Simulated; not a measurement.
# SbP (model cell, started as wurtzite): following an unstable mode

Which phase does SbP (model cell, started as wurtzite) fall into along its unstable mode, and how much energy does it gain?

Main program and level: unnamed code; DFT PBE, scalar-relativistic, plane waves, PAW.

The structure was built from a prototype and need not be the compound's stable phase.

## (1) Set-up

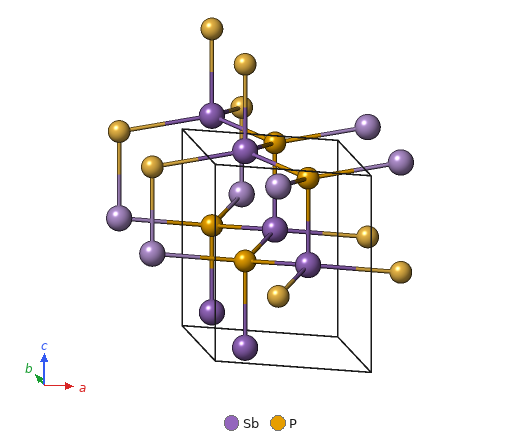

The cell as given, slightly off an axis (antimony purple, phosphorus orange). 1×2×1 cells are drawn. Some periodic images of atoms are drawn too.

Coordinates:

```cif
data_structure
_symmetry_space_group_name_H-M 'P 1'
_symmetry_Int_Tables_number 1
_cell_length_a 4.7796
_cell_length_b 4.7796
_cell_length_c 5.8717
_cell_angle_alpha 90.000
_cell_angle_beta 90.000
_cell_angle_gamma 120.000
_cell_volume 116.17
loop_
_atom_site_label
_atom_site_type_symbol
_atom_site_fract_x
_atom_site_fract_y
_atom_site_fract_z
_atom_site_occupancy
Sb1 Sb 0.33333 0.66667 0.96693 1
Sb2 Sb 0.66667 0.33333 0.46693 1
P3 P 0.33333 0.66667 0.40807 1
P4 P 0.66667 0.33333 0.90807 1
```

## (2) The dispersion

The cell comes from relaxations at this level that are not shown. The mesh has a single point along some directions, so zone-edge points there are not solved. Linear response on a 2×2×1 q mesh gives force constants as far as a supercell of that size would.

File input.yaml:

```yaml
crystal:
  lattice:
    - [4.779579986, -3.2685e-06, 0.0]
    - [-2.3897871623, 4.1392393215, 0.0]
    - [0.0, 0.0, 5.8717278375]
  atoms:
    - { symbol: Sb, position: [0.3333333333, 0.6666666667, -0.0330735997] }
    - { symbol: Sb, position: [0.6666666667, 0.3333333333, 0.4669264003] }
    - { symbol: P, position: [0.3333333333, 0.6666666667, 0.4080735997] }
    - { symbol: P, position: [0.6666666667, 0.3333333333, 0.9080735997] }
kpoints:
  mp_grid: { grid: [10, 10, 6] }
hamiltonian:
  xc: pbe
scf:
  occupations: { method: methfessel_paxton, width: 0.15 }
output:
  eigenvalues: true
phonons:
  method: dfpt
  qmesh: [2, 2, 1]
  temperatures: { t_max: 1000, t_step: 50 }
  qpath:
    path:
      - [[0.0, 0.0, 0.0], [0.5, 0.0, 0.0], [0.33333333, 0.33333333, 0.0], [0.0, 0.0, 0.0], [0.0, 0.0, 0.5], [0.5, 0.0, 0.5], [0.33333333, 0.33333333, 0.5], [0.0, 0.0, 0.5]]
      - [[0.5, 0.0, 0.5], [0.5, 0.0, 0.0]]
      - [[0.33333333, 0.33333333, 0.5], [0.33333333, 0.33333333, 0.0]]
    npoints: 10
```

Run with:

```
> dft run input.yaml --threads 4 --pin off --max-ram 7168MiB --backend cpu --events-out ev --progress --plain --runs-dir out
```

Numbers of over 12 decimals in the logs are rounded to 6 here.

Log:

```text
Engine: dft, aarch64-unknown-linux-gnu
Pseudopotentials: kind: paw
Pseudopotential: Sb, paw, valence charge 15, recommended cutoff 420 eV (normal), Sb.paw
Pseudopotential: P, paw, valence charge 5, recommended cutoff 420 eV (normal), P.paw
Functional definition: PBE
  parameter kappa = 0.804
  parameter beta = 0.066725
  exchange = pbe_x(kappa = kappa, mu = beta*pi^2/3)
  correlation = pbe_c(beta = beta)
Crystal: 4 atoms, lattice volume = 116.165 Å³
Basis set: ecut = 420 eV, 2257 PW (Γ), exchange–correlation on 64×64×80 points (8 copies of the dense FFT grid, shifted against one another)
Bands: 24, of which v1, the nominal top of the filled ones, is band 20 counted from 1 (19 counted from 0)
Symmetry: 12 space group operations
k-points: 56 of 600 (time reversal used)
Non-local potential: Sb, projectors of the file, l = 0: 2, l = 1: 2, l = 2: 2, l = 3: 2
Non-local potential: P, projectors of the file, l = 0: 2, l = 1: 2, l = 2: 2
PAW form: soft (Blöchl's): semilocal exchange-correlation on the pseudo side does not see the compensation charge
PAW one-centre angular grid: Sb, 590 points (default); XC on 64 Gauss nodes
PAW one-centre angular grid: P, 110 points (default); XC on 64 Gauss nodes
Initial density: superposition of atomic densities (neutral atoms: chi_scale 0, normalization atom), corrected by the library's trained network
Initial wavefunctions: pseudopotential atomic-orbital guess
Functional: x = pbe(κ = 0.804, μ = 0.219515), c = pbe(β = 0.066725)
SCF iter   1: F=—  HF=-14479.312889 eV  |F-HF|=—  |Δ(HF+E_count)|=         —  Δρ=2.10e-3  dr2=6.47e-3  ethr=1.77e-3  ⟨swp⟩=7.9  Hψ=15068  notcnv=0
automatic band count: the SCF goes on with 28 bands, as 24 were too few: they end inside the smearing window of the response
preconditioner: auto → LDOS  [metal: Δε(μ)=0.033 eV  Ē_g=8.886 eV  σ=0.150 eV  W_gap=0.19  n_scr=22 (ndim 8)  ℏωp=15.4 eV  f_vac=0.064  D(μ)=2.08/eV (n_scr^D=8)  β→1.0]
SCF iter   2: F=—  HF=-14479.312655 eV  |F-HF|=—  |Δ(HF+E_count)|=   2.34e-4  S|Δr|=    0.00e0  Δρ=9.47e-4  dr2=1.08e-3  ethr=1.62e-5  ⟨swp⟩=2.6  Hψ=3217  notcnv=0
SCF iter   3: F=—  HF=-14479.312571 eV  |F-HF|=—  |Δ(HF+E_count)|=   8.34e-5  S|Δr|=    0.00e0  Δρ=5.33e-4  dr2=3.56e-4  ethr=2.71e-6  ⟨swp⟩=2.0  Hψ=2591  notcnv=0
SCF iter   4: F=—  HF=-14479.312449 eV  |F-HF|=—  |Δ(HF+E_count)|=   1.22e-4  S|Δr|=    0.00e0  Δρ=1.02e-4  dr2=1.61e-5  ethr=8.90e-7  ⟨swp⟩=2.0  Hψ=2600  notcnv=0
SCF iter   5: F=—  HF=-14479.312447 eV  |F-HF|=—  |Δ(HF+E_count)|=   1.96e-6  S|Δr|=    0.00e0  Δρ=4.00e-5  dr2=2.77e-6  ethr=4.03e-8  ⟨swp⟩=2.1  Hψ=2606  notcnv=0
SCF iter   6: F=—  HF=-14479.312446 eV  |F-HF|=—  |Δ(HF+E_count)|=   1.19e-6  S|Δr|=    0.00e0  Δρ=6.86e-6  dr2=5.31e-8  ethr=6.92e-9  ⟨swp⟩=2.0  Hψ=2380  notcnv=0
SCF iter   7: F=—  HF=-14479.312446 eV  |F-HF|=—  |Δ(HF+E_count)|=   7.13e-8  S|Δr|=    0.00e0  Δρ=2.11e-6  dr2=7.58e-9  ethr=1.33e-10  ⟨swp⟩=3.5  Hψ=3040  notcnv=0
SCF iter   8: F=—  HF=-14479.312446 eV  |F-HF|=—  |Δ(HF+E_count)|=   3.08e-9  S|Δr|=    0.00e0  Δρ=4.72e-7  dr2=2.01e-10  ethr=1.90e-11  ⟨swp⟩=2.2  Hψ=2236  notcnv=0
SCF iter   9: F=-14479.312446 eV  HF=-14479.312446 eV  |F-HF|=3.64e-12  |Δ(HF+E_count)|=  5.53e-10  S|Δr|=    0.00e0  Δρ=7.93e-8  dr2=3.54e-12  ethr=1.00e-12  ⟨swp⟩=12.1  Hψ=10601  notcnv=0
SCF 1 converged in 9 iterations: F = -14479.312446 eV  dr2 = 3.54e-12
  greatest PAW one-centre occupation: 0.996 electrons in one spin orbital (limit 2), on the Sb atom at site 0 (counted from 0), in its partial waves of l = 2
phonons: the bands overlap, so this run is a metal and interpolates without the dipole-dipole term. If the crystal is really an insulator or semiconductor, its LO-TO splitting is missing
NSCF: frozen V_eff on 56 k-points
NSCF: frozen V_eff on 304 k-points
DFPT response loops at q = (0, 0, 0) (fractional): preconditioner auto → Kerker (q_TF=auto, 2.284 Å⁻¹) (partly filled bands, converged f_vac=0.076); β = 1.00, the filter's whole step (`scf.mixing.beta` (0.50) is not read by the response loops under this deck's `scf.mixing.preconditioner`; to damp them name `kerker` or `kerker_dos`, under which they read `scf.mixing.beta`, and type it under 1.00, their step now; both keys bind the ground state too); Broyden in place of MSR1
NSCF: frozen V_eff on 608 k-points
DFPT response loops at q = (0, -0.5, 0) (fractional): mixed as the last ones told, above
SCF converged after 9 iterations
Stability not checked: this state was not tested for a lower state beside it, because cold or Methfessel-Paxton smearing, or corrected tetrahedra, fill the levels in a way that the test cannot read (fill_not_monotonic; see scf.lower_state_search)
Free energy (F): -14479.312446 eV
Harris-Foulkes:  -14479.312446 eV  (|F-HF|=3.64e-12)
Internal energy: -14479.309575 eV  (E = F + TS)
E sigma→0 (E₀):  -14479.311728 eV
Entropy (-TS):   -0.002871 eV (-0.718 meV/atom)
Fermi energy:    7.214122 eV
Step filling:    the computed levels leave a gap of 0.0400 eV = 0.3 smearing widths at the electron count; against every level under it full and every level over it empty, smearing changes F+E_penalty+E_count by -0.807 meV and its σ→0 estimate by -0.089 meV
--- Per-component energies (eV) ---
  E_band       = -418.337412
  E_kinetic    = 548.561755
  E_local      = -3922.402906  (includes V_loc(G=0)·N_el)
  E_nonlocal   = 791.586472
  E_hartree    = 1737.658224
  E_xc         = -397.121275
  E_vxc        = -310.226590  (∫ρ·V_xc dr)
  E_paw        = -10287.836709  (= ΣΔE_a)
  E_vpaw       = -1001.172645  (= ΣTr[D̂ρ^β])
  E_aug_tail   = 0.000004  (compensation charges beyond the density's cutoff)
  E_ewald      = -2949.755140
  E_smearing   = -0.002871  (= −TS)
  E_closure    = 0.000000  (closes the sum)
  Σ components = -14479.312446   (vs F -14479.312446, Δ=0.00e0)
--- Band table (eV; the first three rows and the last of 56) ---
  k-point 0: bands = [... 16 lower, 3.0770, 4.8478, 5.0714, 5.0714, 6.9732, 6.9732, 9.3671, 9.3671, ... 4 higher]
  k-point 1: bands = [... 16 lower, 3.1725, 4.8669, 4.8669, 5.4674, 7.0972, 7.0972, 9.1053, 9.1053, ... 4 higher]
  k-point 2: bands = [... 16 lower, 3.5508, 4.3971, 4.3971, 6.1505, 7.4312, 7.4312, 8.4944, 8.5314, ... 4 higher]
  k-point 55: bands = [... 16 lower, 5.0764, 5.0764, 7.0890, 7.0890, 7.7997, 7.7997, 8.6286, 8.6286, ... 4 higher]
--- Phonons (Γ-DFPT): 4 representative perturbations + reference (Σ response iterations 12) ---
  ASR residual: 4.364e-5 → 0.000e0 eV/Å²; symmetrization residual: 1.658e-5 eV/Å²
  ASR residual per site (eV/Å²): 4.36e-5 4.36e-5 3.40e-5 3.40e-5
  Γ frequencies (cm⁻¹): -46.17 -46.17 0.00 0.00 0.00 65.05 65.05 114.51 189.51 189.51 227.76 272.69
--- Phonons (arbitrary-q DFPT): 2 irreducible q on the 2×2×1 mesh ---
  q = [0.0000, 0.0000, 0.0000] (star 1, of the zone-centre solve; hermiticity 5.13e-6, symmetrization 1.24e-6): -46.17 -46.17 0.00 0.00 0.00 65.05 65.05 114.51 189.51 189.51 227.76 272.69
  q = [0.0000, -0.5000, 0.0000] (star 3, 6 solved perturbations in 1560 linear systems a pass and spin channel, the states on 304 of 600 k-point pairs; hermiticity 6.42e-5, symmetrization 7.66e-6): -55.62 24.64 61.72 64.53 87.00 90.92 93.35 99.76 138.59 180.24 246.52 251.20
  sum rule: each row above includes the acoustic sum rule's correction from the zone centre's row sums; it moved no ω² by more than (0.55 cm⁻¹)²
  mesh force constants: q→R imaginary residual 3.71e-18; ASR residual 4.364e-5 → 0.000e0 eV/Å²; symmetrization residual 6.217e-15 eV/Å²
  interpolated dispersion: 93 rows × 12 modes
  density of states and harmonic sums: on the 16×16×11 q-mesh, interpolated from the force constants of a 2×2×1 supercell (no non-analytic term)
  largest difference from the sums on the solved wave vectors: F 1.48e-1 eV, S 2.12e-4 and C_V 6.38e-5 eV/K
  zero-point energy: 0.082431 eV/cell   skipped modes (ω ≤ 0): 250, of them read as no rigid motion or as one in doubt: 247 (1.260e0 modes/cell left out, lowest -57.42 cm⁻¹)   left out of the sums: 1.05e-1 of the cell's modes: C_V's classical limit lies that fraction below 3 k_B per atom; for a crystal, a wire or a layer, F and S can be off by more, and a phonons.interpolated_qmesh denser along its periods is the remedy for the sampling
```

Run time: 4 min. Hardware: 4 threads of Arm Neoverse V2, shared host; peak memory 2.3 GiB; 13 min of CPU time.

In the SCF lines HF is the Harris–Foulkes energy and dr2 the Hartree energy of the density residual, in eV; the loop may stop once dr2 is under the threshold and the program's other checks hold. Hψ counts applications of the Hamiltonian.

Numbers from this step:

```yaml
volume_per_atom: 29.04 Å³
gap_on_the_k_mesh: 0 eV
sum_rule_residual_before_enforcement: 4.36e-5 eV/Å²
point_group: 6mm
highest_optical_mode_at_the_zone_centre_no_lo_to_term: 272.7 cm⁻¹
lowest_optical_zone_centre_mode: -46.17 cm⁻¹
lowest_mode_on_the_q_mesh_acoustic_modes_at_gamma_apart: -55.62 cm⁻¹
highest_frequency_at_a_solved_wavevector_no_lo_to_term_at_gamma: 272.7 cm⁻¹
```

Frequencies (cm⁻¹) solved at each irreducible wavevector; negative means imaginary. Frequencies by wavevector, by row:

```csv
q in reciprocal lattice units,star,mode 1,mode 2,mode 3,mode 4,mode 10,mode 11,mode 12
0 0 0,1,-46.2,-46.2,0,0,189.5,227.8,272.7
0 -0.5 0,3,-55.6,24.6,61.7,64.5,180.2,246.5,251.2
```

Symmetry leaves 2 wavevectors to solve. The lowest mode among them, the acoustic zeros apart, lies at q = (0, -0.5, 0) and is imaginary, 55.6i cm⁻¹, so the energy falls along it.

## (3) The mode frozen in, largest atomic shift 0 Å

The mode followed lies at q = (0, -0.5, 0) with frequency 55.6i cm⁻¹, the softest among the wavevectors solved. At small amplitude the distorted cell has space group no. 33 by a symmetry search on the positions. The undistorted cell that holds it gives the zero of energy on the same k mesh.

System of this step: SbP (model cell, started as wurtzite). Symmetry: P6_3mc, No. 186, hexagonal system. The conventional cell has a = 4.780 Å, b = 4.780 Å, c = 5.872 Å, α = 90.00°, β = 90.00°, γ = 120.00°. Sb has 4 P at 2.59 to 2.78 Å nearest. P has 4 Sb at 2.59 to 2.78 Å nearest. Farther neighbours are not listed.

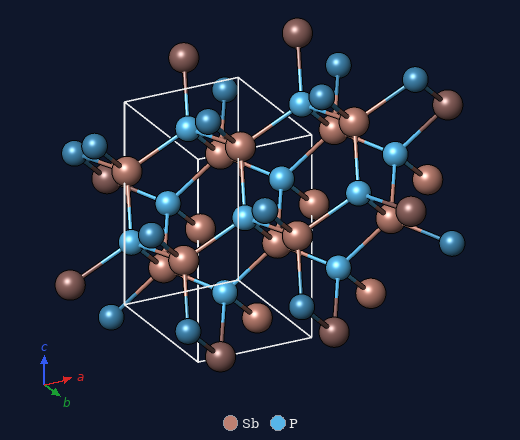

The cell of this step (antimony pink, phosphorus blue). 2×1×1 cells are drawn. Some periodic images of atoms are drawn too.

File input.yaml:

```yaml
crystal:
  lattice:
    - [-4.779579986, 3.2685e-06, 0.0]
    - [0.0, 0.0, -5.8717278375]
    - [-5.6613e-06, -8.2784753745, 0.0]
  atoms:
    - { symbol: Sb, position: [0.5, 0.0330735997, 0.1666666667] }
    - { symbol: Sb, position: [0.0, 0.0330735997, 0.6666666667] }
    - { symbol: Sb, position: [1.0, 0.5330735997, 0.3333333333] }
    - { symbol: Sb, position: [0.5, 0.5330735997, 0.8333333333] }
    - { symbol: P, position: [0.5, 0.5919264003, 0.1666666667] }
    - { symbol: P, position: [0.0, 0.5919264003, 0.6666666667] }
    - { symbol: P, position: [1.0, 0.0919264003, 0.3333333333] }
    - { symbol: P, position: [0.5, 0.0919264003, 0.8333333333] }
kpoints:
  mp_grid: { grid: [8, 6, 4] }
hamiltonian:
  xc: pbe
scf:
  occupations: { method: methfessel_paxton, width: 0.15 }
output:
  forces: true
  stress: true
  eigenvalues: true
```

Log:

```text
[...]
Crystal: 8 atoms, lattice volume = 232.330 Å³
Basis set: ecut = 420 eV, 4547 PW (Γ), exchange–correlation on 64×80×120 points (8 copies of the dense FFT grid, shifted against one another)
Bands: 48, of which v1, the nominal top of the filled ones, is band 40 counted from 1 (39 counted from 0)
Symmetry: 8 space group operations
[...]
k-points: 60 of 192 (time reversal used)
[...]
k-point 0: bands = [... 36 lower, 4.8486, 5.0725, 5.0728, 6.7044, 6.9726, 6.9741, 8.9886, 9.1873, ... 4 higher]
  k-point 1: bands = [... 36 lower, 4.6242, 4.9559, 5.5679, 6.6364, 7.0103, 7.2944, 8.3302, 8.8733, ... 4 higher]
  k-point 2: bands = [... 36 lower, 4.7035, 4.7035, 6.2896, 6.2896, 7.3910, 7.3910, 8.0761, 8.0761, ... 4 higher]
  k-point 59: bands = [... 36 lower, 5.9251, 5.9251, 5.9251, 5.9251, 7.8566, 7.8566, 7.8566, 7.8566, ... 4 higher]
[key lines of the parts left out:]
SCF converged after 7 iterations
Free energy (F): -28958.625926 eV
Fermi energy:    7.203453 eV
P = ⅓ Tr σ = 0.0209 GPa (0.209 kbar)
```

Elapsed: 17 s, on 4 threads; peak memory 0.79 GiB; 59 s of CPU time.

This step gave:

* pressure: 0.02089 GPa
* energy from the undistorted cell: 0 meV/atom

The run ends at a pressure of 0.02 GPa, with forces up to 0.010 eV/Å.

## (4) The mode frozen in, largest atomic shift 0.22 Å

The atoms are moved along the unstable eigenvector, the largest shift by 0.22 Å, with the cell fixed.

File input.yaml:

```yaml
crystal:
  lattice:
    - [-4.779579986, 3.2685e-06, 0.0]
    - [0.0, 0.0, -5.8717278375]
    - [-5.6613e-06, -8.2784753745, 0.0]
  atoms:
    - { symbol: Sb, position: [0.5186009063, 0.0330735997, 0.1666666667] }
    - { symbol: Sb, position: [-0.0186009063, 0.0330735997, 0.6666666667] }
    - { symbol: Sb, position: [1.0186009063, 0.5330735997, 0.3333333333] }
    - { symbol: Sb, position: [0.4813990937, 0.5330735997, 0.8333333333] }
    - { symbol: P, position: [0.5460291491, 0.5919264003, 0.1666666667] }
    - { symbol: P, position: [-0.0460291491, 0.5919264003, 0.6666666667] }
    - { symbol: P, position: [1.0460291491, 0.0919264003, 0.3333333333] }
    - { symbol: P, position: [0.4539708509, 0.0919264003, 0.8333333333] }
kpoints:
  mp_grid: { grid: [8, 6, 4] }
hamiltonian:
  xc: pbe
scf:
  occupations: { method: methfessel_paxton, width: 0.15 }
output:
  forces: true
  stress: true
  eigenvalues: true
```

Log:

```text
[...]
Crystal: 8 atoms, lattice volume = 232.330 Å³
Basis set: ecut = 420 eV, 4547 PW (Γ), exchange–correlation on 64×80×120 points (8 copies of the dense FFT grid, shifted against one another)
Bands: 48, of which v1, the nominal top of the filled ones, is band 40 counted from 1 (39 counted from 0)
Symmetry: 4 space group operations
[...]
k-points: 60 of 192 (time reversal used)
[...]
k-point 0: bands = [... 36 lower, 4.9288, 5.0691, 5.1421, 6.4092, 6.9103, 7.2281, 8.8043, 9.0078, ... 4 higher]
  k-point 1: bands = [... 36 lower, 4.7933, 4.9650, 5.6163, 6.4461, 6.9602, 7.4530, 8.3754, 8.6722, ... 4 higher]
  k-point 2: bands = [... 36 lower, 4.7997, 4.7997, 6.2486, 6.2486, 7.3820, 7.3820, 8.1216, 8.1216, ... 4 higher]
  k-point 59: bands = [... 36 lower, 5.7938, 5.7938, 6.0728, 6.0728, 7.6258, 7.6258, 8.0819, 8.0819, ... 4 higher]
[key lines of the parts left out:]
SCF converged after 7 iterations
Free energy (F): -28958.634233 eV
Fermi energy:    7.183082 eV
P = ⅓ Tr σ = -0.0321 GPa (-0.321 kbar)
```

Elapsed: 17 s, on 4 threads; peak memory 0.78 GiB.

This step gave:

```
pressure                         : -0.03212 GPa
energy from the undistorted cell : -1.131 meV/atom
```

The energy, extrapolated to zero smearing, is -1.13 meV/atom against the undistorted cell.

The run ends at a pressure of -0.03 GPa, with forces up to 0.18 eV/Å.

## (5) Energy along the mode, all amplitudes (two of the runs are shown above)

An imaginary frequency means negative curvature, so the energy should fall and then rise again as anharmonic terms take over.

Numbers from this step:

```yaml
depth_at_the_lowest_point_sampled: 1.131 meV/atom
largest_atomic_shift_at_that_point: 0.22 Å
```

Energy from the parent against largest atomic shift:

```csv
largest atomic shift (Å),energy from the parent (meV/atom)
0.000,0
0.040,-0.081
0.080,-0.36
0.140,-1.03
0.220,-1.13
0.320,2.65
0.450,17.9
```

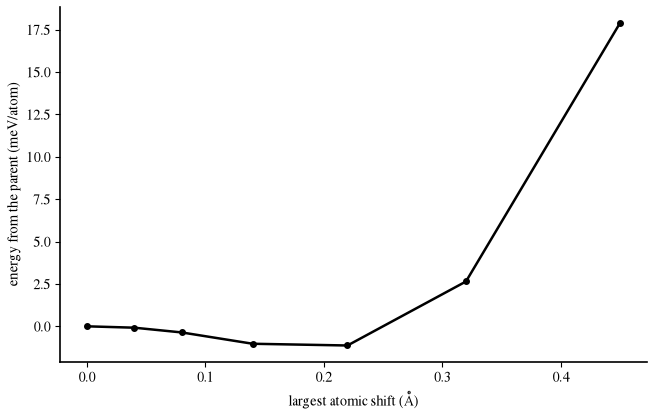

Energy from the parent, plotted against largest atomic shift.

Displacement at unit largest shift by atom:

```csv
atom,x (Å),y (Å),z (Å),size
Sb1,-0.40,0.00,0.00,0.40
Sb2,0.40,0.00,0.00,0.40
Sb3,-0.40,0.00,0.00,0.40
Sb4,0.40,0.00,0.00,0.40
P5,-1.00,0.00,0.00,1.00
P6,1.00,0.00,0.00,1.00
P7,-1.00,0.00,0.00,1.00
P8,1.00,0.00,0.00,1.00
```

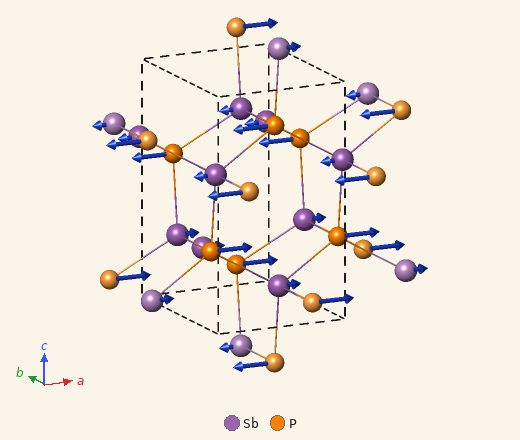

Displacement at unit largest shift as arrows, the longest 1 Å. Some periodic images of atoms are drawn too.

The lowest of the steps tried is at 0.22 Å, 1.13 meV/atom below the parent; the bottom of the well need not coincide with a step.

(Continued in part 2 of 3.)

[Logs are printed without paths, hosts, clocks, repeated set-up lines and the standing remarks that a program may print on its own settings, such as how far it seeks lower states.]

[Hosts, paths, dates, database ids (printed as entryN), source tags and the programs' standing remarks are cut or masked in the printed files.]
